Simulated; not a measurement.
## Electronic structure of C2H5NOSi (SiH2Me(NCO)) in real space

The calculation's input:

```
crystal:
  periodic: [false, false, false]
  atoms:
    - {symbol: Si, position_ang: [0.684762, 0.029494, 0.455487]}
    - {symbol: H, position_ang: [0.728243, 0.001577, 1.958168]}
    - {symbol: H, position_ang: [2.089991, -0.025492, -0.076364]}
    - {symbol: C, position_ang: [-0.211507, 1.558946, -0.164665]}
    - {symbol: H, position_ang: [0.312745, 2.474650, 0.178217]}
    - {symbol: H, position_ang: [-1.250973, 1.590161, 0.218863]}
    - {symbol: H, position_ang: [-0.247445, 1.573950, -1.272375]}
    - {symbol: N, position_ang: [-0.146037, -1.397292, -0.081761]}
    - {symbol: C, position_ang: [-0.704398, -2.409097, -0.433628]}
    - {symbol: O, position_ang: [-1.255371, -3.396898, -0.781932]}
basis:
  gaussian: {orbitals: def2-TZVP, initial_orbitals: start.molden}
hamiltonian: {xc: pbe0, dispersion: d4}
scf: {omitted_lower_state_checks: [starts]}
output: {orbitals: {seedname: orbitals}}
```

Command:

```sh
dft run in.yaml --threads 4 --pin off --events-out ev --progress --plain --max-ram 3916MiB
```

Geometry: PBE-D4/def2-SVP.

Level of theory: RKS PBE0-D4/def2-TZVP.

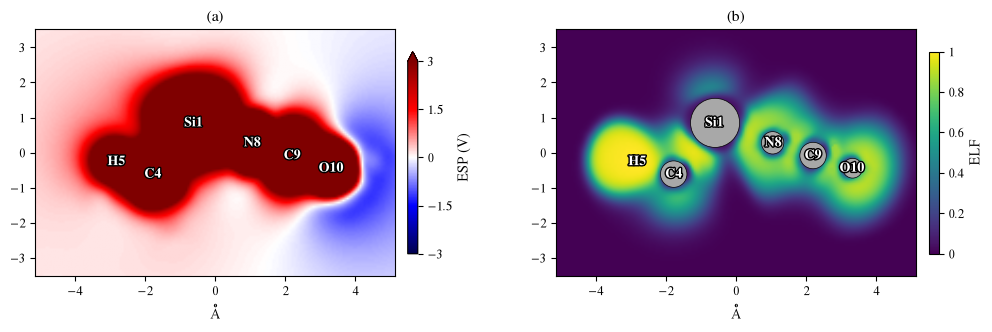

Figure 1. (a) molecular electrostatic potential; (b) ELF on the plane of atoms C4, Si1 and N8. Grey discs cover the atomic cores in the ELF map.

**Interpret the plot.**

The plane passes through Si, C, H, N and O nuclei.
C–O (1.18 Å): the ELF peaks at about 0.85 between the atoms; a short, multiple covalent bond.
C–N (1.21 Å): the ELF peaks at about 0.85 between the atoms; a short, multiple covalent bond.
Si–N (1.74 Å): the ELF peaks at about 0.90 between the atoms, as expected for a shared but strongly polarised pair.
C–Si (1.88 Å): the ELF peaks at about 0.95 between the atoms, as expected for localised, covalent bonding.
C–H (1.11 Å): the ELF climbs to about 1 towards the hydrogen, as it does in any bond to H: a covalent bond by its length.
The ELF also peaks beside O10, away from the bonds: lone-pair regions.
In this plane, outside the dense part of the molecule, the potential is most negative (−1.2 V) near O10.

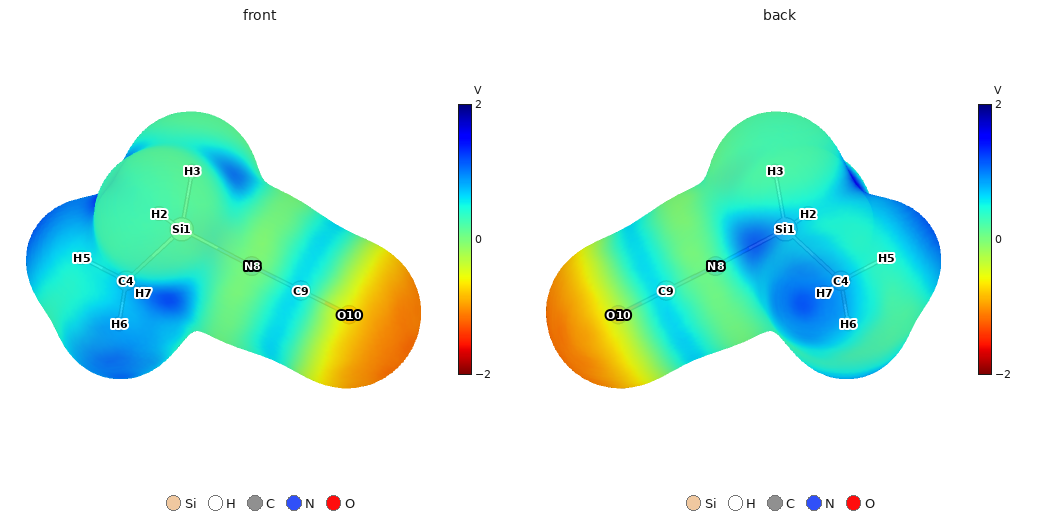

Figure 2. The electrostatic potential painted on the density surface at 0.002 e/bohr³, seen from the front and from behind; the colour scale runs from red (negative) to blue (positive).

**Describe the electrostatic potential map.**

The most negative region (about −1.2 V) lies over O10, the most positive (about +1.5 V) over Si1. O10 is a likely acceptor of a hydrogen bond.

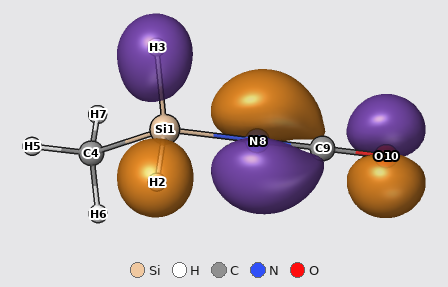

Figure 3. The HOMO−1 at ±0.15 Å⁻³ᐟ² (orange and purple are the two phases), seen from one side.

**What is the character of this orbital?**

By Hirshfeld shares it lies mainly on N8 (about 35 %), O10 (about 25 %), Si1 (about 10 %), C9 (about 10 %), H3 (about 10 %) and H2 (about 10 %). Its energy is −8.48 eV.

Cost: the PBE0-D4/def2-TZVP single point behind this (10 atoms in its input) took 6.5 s (wall time) on 4 threads of Intel Xeon at 2.5 GHz. The host was shared with other jobs. The program was a development build.
